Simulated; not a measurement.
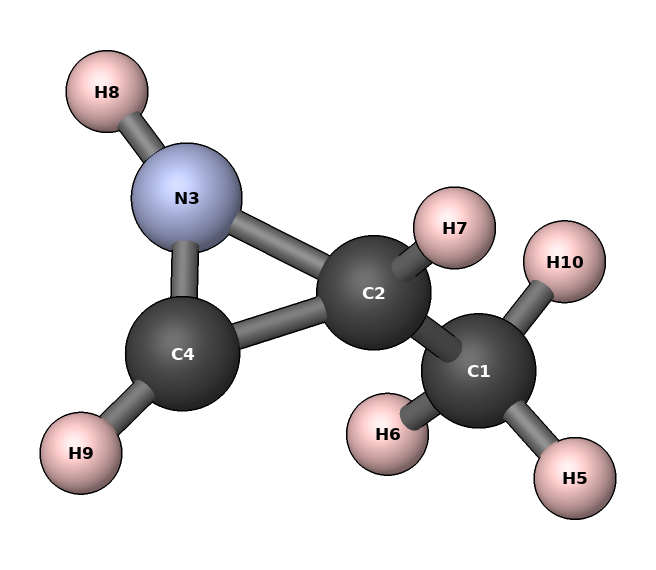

The questions are on Mulliken charges. Charge +1, singlet. The geometry was computed by an optimisation with PBE-D4/def2-SVP. No frequency run is at hand to confirm it as a minimum. Level of theory: RKS PBE-D4/def2-SVP.

Q: Which atom carries the highest charge (most positive or least negative)?

A: H8 (0.23 e).

Q: And the lowest?

A: C2 (−0.03 e).

Give the Mulliken charges atom by atom.

| atom | value (e) |
| --- | --- |
| C1 | 0.01 |
| C2 | −0.03 |
| N3 | 0.02 |
| C4 | 0.16 |
| H5 | 0.12 |
| H6 | 0.08 |
| H7 | 0.15 |
| H8 | 0.23 |
| H9 | 0.16 |
| H10 | 0.11 |

Mulliken values depend strongly on the basis set and can even reverse the polarity of a bond.

The run behind this (10 atoms in its input) needed 41 s (wall time) on 2 threads of Arm Neoverse V2. The host was shared with other jobs. The program was a development build.
